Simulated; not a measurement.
# The Cl-SiSi-Cl chair bilayer (AA) between two gates, part 3 of 4

How do the bands of the Cl-SiSi-Cl chair bilayer (AA) follow a displacement field between two gates?

Plane-wave DFT, r2SCAN-D4, built-in PAW (the session's first sound run).

So far, gap along the path (eV): step 3 (gated layer, displacement field 0) 1.45; step 4 (displacement field 1.81 V/nm) 1.11; step 5 (displacement field -1.81 V/nm) 1.11; step 6 (displacement field 3.62 V/nm) 0.703.

**7. Gated layer, displacement field -3.62 V/nm**

File input.yaml:

```yaml
crystal:
  lattice:
    - [3.887797223, 0.0, 0.0]
    - [-1.9438986115, 3.3669311599, 0.0]
    - [0.0, 0.0, 55.7133204265]
  atoms:
    - { symbol: Cl, position: [0.6666666667, 0.3333333333, 0.3868015734] }
    - { symbol: Si, position: [0.6666666667, 0.3333333333, 0.4238436371] }
    - { symbol: Si, position: [0.3333333333, 0.6666666667, 0.4369942044] }
    - { symbol: Cl, position: [0.3333333333, 0.6666666667, 0.474043893] }
    - { symbol: Cl, position: [0.6666666667, 0.3333333333, 0.525956107] }
    - { symbol: Si, position: [0.6666666667, 0.3333333333, 0.5630057956] }
    - { symbol: Si, position: [0.3333333333, 0.6666666667, 0.5761563629] }
    - { symbol: Cl, position: [0.3333333333, 0.6666666667, 0.6131984266] }
  periodic: [true, true, false]
  symmetry: { detect: true }
kpoints:
  mp_grid: { grid: [24, 24, 1] }
  band_path:
    path: [[0, 0, 0], [0.5, 0, 0], [0.33333333, 0.33333333, 0], [0, 0, 0]]
    npoints: 16
hamiltonian:
  xc: r2scan
  dispersion: d4
scf:
  occupations: { method: fermi_dirac, width: 0.02585 }
  convergence: { dr2_threshold: 1.0e-10 }
output:
  forces: true
  eigenvalues: true
  dos: { projected: true, e_range: [-3, 3], de: 0.01 }
  write_potential: true
  write_density: true
  volumetric_format: npy
  elf: true
external_charges:
  - { charge: 0, barrier: 10, axis: 3, height: 37.163, sigma: 0.25 }
  - { charge: 0.02618, axis: 3, height: 38.663, sigma: 0.42 }
  - { charge: 0, barrier: 10, axis: 3, height: 18.55, sigma: 0.25 }
  - { charge: -0.02618, axis: 3, height: 17.05, sigma: 0.42 }
```

Started as:

```console
$ dft run input.yaml --threads 8 --pin off --max-ram 12288MiB --backend cpu --events-out ev --progress --plain --runs-dir out
```

Numbers of over 12 decimals in the logs are rounded to 6 here.

The program printed:

```text
[...]
Crystal: 8 atoms, lattice volume = 729.284 Å³
Basis set: ecut = 500 eV, 18437 PW (Γ), exchange–correlation on 120×120×1728 points (64 copies of the dense FFT grid, shifted against one another)
Bands: 30, of which v1, the nominal top of the filled ones, is band 22 counted from 1 (21 counted from 0)
Symmetry: 6 space group operations
k-points: 61 of 576 (time reversal used)
[...]
--- Band table (eV; the first three rows and the last of 61) ---
  k-point 0: bands = [... 18 lower, -6.3509, -6.3509, -5.5375, -5.5375, -4.8340, -4.0132, -2.5699, -2.5699, ... 4 higher]
  k-point 1: bands = [... 18 lower, -6.4979, -6.3819, -5.6845, -5.5685, -4.7378, -3.9148, -2.5915, -2.4945, ... 4 higher]
  k-point 2: bands = [... 18 lower, -6.8413, -6.4670, -6.0282, -5.6535, -4.5373, -3.7100, -2.6810, -2.2776, ... 4 higher]
  k-point 60: bands = [... 18 lower, -8.5764, -8.5140, -8.4026, -7.6932, -1.9744, -1.9412, -1.1559, -1.0790, ... 4 higher]
[key lines of the parts left out:]
SCF converged after 18 iterations
Free energy (F): -6897.165505 eV
Fermi energy:    -5.169392 eV
```

The job ended after 76 s (8 threads of Arm Neoverse V2, shared host; peak memory 3.7 GiB).

The gap, the smaller of path and mesh, is 0.703 eV.

**8. Gated layer, displacement field 5.43 V/nm**

input.yaml: that of step 7 with these lines changed.

```diff
@@ -37,4 +37,4 @@
   - { charge: 0, barrier: 10, axis: 3, height: 37.163, sigma: 0.25 }
-  - { charge: 0.02618, axis: 3, height: 38.663, sigma: 0.42 }
+  - { charge: -0.03927, axis: 3, height: 38.663, sigma: 0.42 }
   - { charge: 0, barrier: 10, axis: 3, height: 18.55, sigma: 0.25 }
-  - { charge: -0.02618, axis: 3, height: 17.05, sigma: 0.42 }
+  - { charge: 0.03927, axis: 3, height: 17.05, sigma: 0.42 }
```

The program printed:

```text
[...]
Crystal: 8 atoms, lattice volume = 729.284 Å³
Basis set: ecut = 500 eV, 18437 PW (Γ), exchange–correlation on 120×120×1728 points (64 copies of the dense FFT grid, shifted against one another)
Bands: 30, of which v1, the nominal top of the filled ones, is band 22 counted from 1 (21 counted from 0)
Symmetry: 6 space group operations
k-points: 61 of 576 (time reversal used)
[...]
--- Band table (eV; the first three rows and the last of 61) ---
  k-point 0: bands = [... 18 lower, -6.5554, -6.5554, -5.3383, -5.3383, -5.0393, -3.8192, -2.7756, -2.7756, ... 4 higher]
  k-point 1: bands = [... 18 lower, -6.7022, -6.5864, -5.4852, -5.3692, -4.9429, -3.7213, -2.7974, -2.7002, ... 4 higher]
  k-point 2: bands = [... 18 lower, -7.0450, -6.6713, -5.8283, -5.4541, -4.7421, -3.5178, -2.8867, -2.4833, ... 4 higher]
  k-point 60: bands = [... 18 lower, -8.6904, -8.4229, -8.1591, -7.4881, -2.1907, -2.1313, -1.2652, -0.9821, ... 4 higher]
[key lines of the parts left out:]
SCF converged after 16 iterations
Free energy (F): -6897.105613 eV
Fermi energy:    -5.172382 eV
```

The job ended after 80 s (8 threads; peak memory 3.7 GiB; 10 min of CPU time).

Running mean over a fixed 2.7 Å (it still follows the layers) of the planar mean; beyond a gate it holds the 10 eV model barrier. Electron's electrostatic potential energy less the Fermi level against z:

| z (Å) | electron's electrostatic potential energy less the Fermi level (eV) |
| --- | --- |
| 5 | 12.3 |
| 10 | 12.3 |
| 15 | 12.3 |
| 20 | 2.61 |
| 25 | -5.52 |
| 30 | -2.34 |
| 35 | 2.93 |
| 40 | 18.0 |
| 45 | 18.0 |
| 50 | 18.0 |

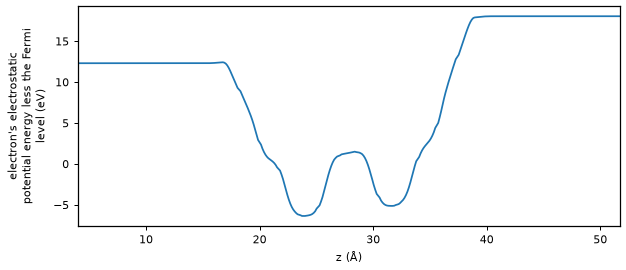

Electron's electrostatic potential energy less the Fermi level, plotted against z.

The gap, the smaller of path and mesh, is 0.299 eV.

**9. The series together**

This step: plane-wave DFT, r2SCAN-D4, built-in PAW; response to a displacement field between two gates.

The potential behind each gate is read from every run and counted from the uncharged case.

Numbers from this step:

```
electrostatic distance between the gates : 10.59 Å
geometric distance between the gates     : 21.61 Å
```

Electron's potential behind the upper gate less behind the lower, less the value without field. The step of the electron's potential energy between the gates by displacement field D/eps0:

| displacement field D/eps0 (V/nm) | step of the electron's potential energy between the gates (eV) |
| --- | --- |
| -3.62 | -3.83 |
| -1.81 | -1.92 |
| 0.00 | 0 |
| 1.81 | 1.92 |
| 3.62 | 3.83 |
| 5.43 | 5.75 |

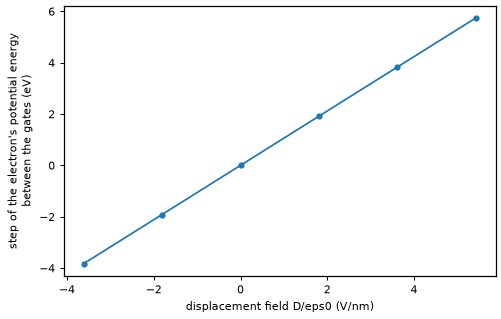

Step of the electron's potential energy between the gates, plotted against displacement field D/eps0.

The smaller of the gaps on the path and on the k-mesh, counted as 0 under 0.03 eV. Table of gap by displacement field D/eps0:

| displacement field D/eps0 (V/nm) | gap (eV) |
| --- | --- |
| -3.62 | 0.703 |
| -1.81 | 1.11 |
| 0.00 | 1.45 |
| 1.81 | 1.11 |
| 3.62 | 0.703 |
| 5.43 | 0.299 |

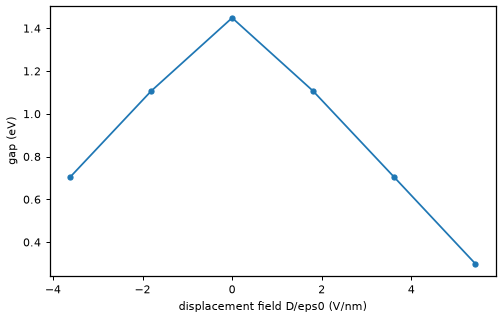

Gap against displacement field D/eps0.

By hand: 5.43 V/nm over the 21.61 Å between the sheets would give 11.73 V in vacuum; the run has 5.75 V, as over 10.58 Å.

**10. A changed input: basis.ecutrho_ratio = 9**

This step: plane-wave DFT, r2SCAN-D4, built-in PAW.

A run with a changed input: it repeats the earlier run at 1.81 V/nm with basis.ecutrho_ratio to 9.

input.yaml: that of step 8 with these lines changed.

```diff
@@ -30,3 +30,2 @@
   eigenvalues: true
-  dos: { projected: true, e_range: [-3, 3], de: 0.01 }
   write_potential: true
@@ -34,7 +33,8 @@
   volumetric_format: npy
-  elf: true
 external_charges:
   - { charge: 0, barrier: 10, axis: 3, height: 37.163, sigma: 0.25 }
-  - { charge: -0.03927, axis: 3, height: 38.663, sigma: 0.42 }
+  - { charge: -0.01309, axis: 3, height: 38.663, sigma: 0.42 }
   - { charge: 0, barrier: 10, axis: 3, height: 18.55, sigma: 0.25 }
-  - { charge: 0.03927, axis: 3, height: 17.05, sigma: 0.42 }
+  - { charge: 0.01309, axis: 3, height: 17.05, sigma: 0.42 }
+basis:
+  ecutrho_ratio: 9
```

The program printed:

```text
[...]
Crystal: 8 atoms, lattice volume = 729.284 Å³
Basis set: ecut = 500 eV, 18437 PW (Γ), exchange–correlation on 180×180×2500 points (64 copies of the dense FFT grid, shifted against one another)
Bands: 30, of which v1, the nominal top of the filled ones, is band 22 counted from 1 (21 counted from 0)
Symmetry: 6 space group operations
k-points: 61 of 576 (time reversal used)
[...]
SCF iter   1: F=—  HF=-6897.178843 eV  |F-HF|=—  |Δ(HF+E_count)|=         —  Δρ=3.17e-3  dr2=3.46e-1  dr2_τ=8.12e-2  ethr=1.77e-3  ⟨swp⟩=15.9  Hψ=18404  notcnv=0  defer=24
[...]
SCF iter  12: F=-6897.201455 eV  HF=-6897.201455 eV  |F-HF|=2.46e-10  |Δ(HF+E_count)|=  3.67e-10  Δρ=4.84e-8  dr2=3.19e-11  dr2_τ=2.06e-12  ethr=1.00e-12  ⟨swp⟩=26.0  Hψ=20310  notcnv=0
SCF 1 converged in 12 iterations: F = -6897.201455 eV  dr2 = 3.19e-11
[...]
SCF converged after 12 iterations
Free energy (F): -6897.201455 eV
[...]
Internal energy: -6897.201455 eV  (E = F + TS)
E sigma→0 (E₀):  -6897.201455 eV
Fermi energy:    -5.169258 eV
[...]
--- Forces (eV/Å), atoms and charges each counted from 1 ---
  atom   1  Cl     0.00000000     0.00000000    -0.06588922
  atom   2  Si     0.00000000    -0.00000000     0.07297908
  atom   3  Si     0.00000000     0.00000000     0.06534146
  atom   4  Cl     0.00000000     0.00000000    -0.06568347
  atom   5  Cl    -0.00000000     0.00000000    -0.07021419
  atom   6  Si     0.00000000    -0.00000000     0.07048000
  atom   7  Si     0.00000000     0.00000000     0.06635545
  atom   8  Cl     0.00000000    -0.00000000    -0.07227497
  external charge   1     0.00000000     0.00000000     0.00624150
  external charge   2     0.00000000     0.00000000    -0.00118441
  external charge   3     0.00000000     0.00000000    -0.00733685
  external charge   4     0.00000000     0.00000000     0.00118423
  max |Σ_I F_I| component, the external charges' with the atoms': 1.38e-6 eV/Å
--- Band table (eV; the first three rows and the last of 61) ---
  k-point 0: bands = [... 18 lower, -6.1462, -6.1462, -5.7386, -5.7386, -4.6325, -4.2078, -2.3645, -2.3645, ... 4 higher]
  k-point 1: bands = [... 18 lower, -6.2933, -6.1773, -5.8858, -5.7696, -4.5371, -4.1084, -2.3864, -2.2891, ... 4 higher]
  k-point 2: bands = [... 18 lower, -6.6371, -6.2625, -6.2299, -5.8547, -4.3383, -3.9016, -2.4765, -2.0722, ... 4 higher]
  k-point 60: bands = [... 18 lower, -8.7210, -8.6386, -8.3262, -7.8921, -1.7690, -1.7606, -1.3249, -1.2785, ... 4 higher]
```

Wall time 75 s (8 threads); peak memory 6.9 GiB.

Numbers from this step:

| Item | Value |
| --- | --- |
| gap along the path | 1.106 eV |
| smallest direct gap along the path | 1.106 eV |
| gap, the smaller of path and mesh | 1.106 eV |
| potential beyond the upper barrier and gate, less the barrier, from the Fermi level | 6.128 eV |

Electronic bands along the path, in eV, zero at the Fermi level of the run, which the smearing sets inside the gap:

| point | band 19 | band 20 | band 21 | band 22 | band 23 | band 24 | band 25 | band 26 |
| --- | --- | --- | --- | --- | --- | --- | --- | --- |
| Γ | -0.98 | -0.98 | -0.57 | -0.57 | 0.54 | 0.96 | 2.80 | 2.80 |
| M | -3.60 | -3.50 | -2.00 | -1.59 | 0.89 | 1.29 | 2.94 | 3.19 |
| K | -3.55 | -3.47 | -3.16 | -2.72 | 3.40 | 3.41 | 3.84 | 3.89 |
| Γ | -0.98 | -0.98 | -0.57 | -0.57 | 0.54 | 0.96 | 2.80 | 2.80 |

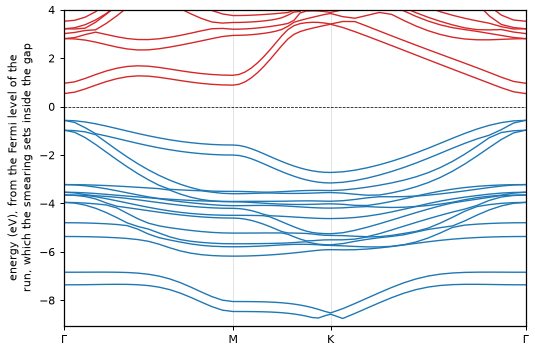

Electronic bands along the path; lines of filled and empty bands in two colours.

Force by atom:

| atom | x (eV/Å) | y (eV/Å) | z (eV/Å) | size |
| --- | --- | --- | --- | --- |
| Cl1 | 0.0000 | 0.0000 | -0.0659 | 0.0659 |
| Si2 | 0.0000 | 0.0000 | 0.0730 | 0.0730 |
| Si3 | 0.0000 | 0.0000 | 0.0653 | 0.0653 |
| Cl4 | 0.0000 | 0.0000 | -0.0657 | 0.0657 |
| Cl5 | 0.0000 | 0.0000 | -0.0702 | 0.0702 |
| Si6 | 0.0000 | 0.0000 | 0.0705 | 0.0705 |
| Si7 | 0.0000 | 0.0000 | 0.0664 | 0.0664 |
| Cl8 | 0.0000 | 0.0000 | -0.0723 | 0.0723 |

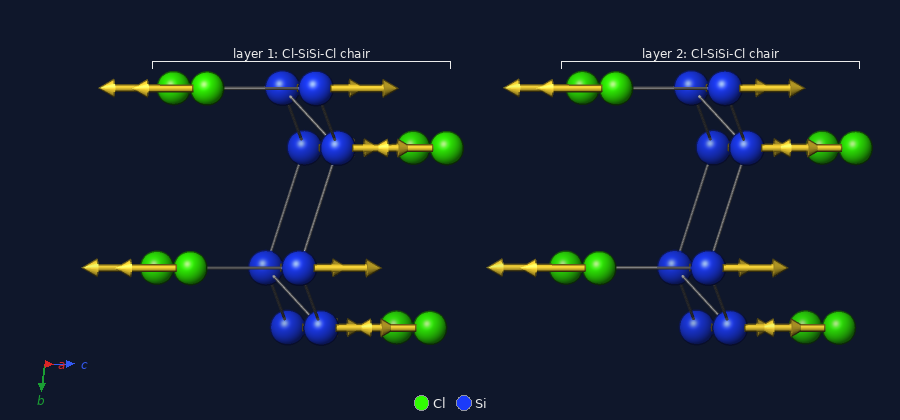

Force as arrows, the longest 0.0730 eV/Å. 2×2×1 cells are drawn.

| quantity | this run | earlier run | difference |
| --- | --- | --- | --- |
| gap along the path (eV) | 1.106 | 1.106 | -2.0e-6 |
| smallest direct gap along the path (eV) | 1.106 | 1.106 | -2.0e-6 |
| gap on the k-mesh (eV) | 1.106 | 1.106 | -1.9e-6 |
| potential beyond the upper barrier and gate, less the barrier, from the Fermi level (eV) | 6.128 | 6.128 | 0 |

Nothing in the table moves by 0.01 in its unit.

(Continued in part 4 of 4.)

[Logs are printed without paths, hosts, clocks, repeated set-up lines and the standing remarks that a program may print on its own settings, such as how far it seeks lower states.]

[Hosts, paths, dates, database ids (printed as entryN), source tags and the programs' standing remarks are cut or masked in the printed files.]

[Maps of the electrostatic potential energy from the program leave out the sawtooth potential of an applied field or a dipole correction, so their vacuum need not be flat; planar profiles and work functions include it.]
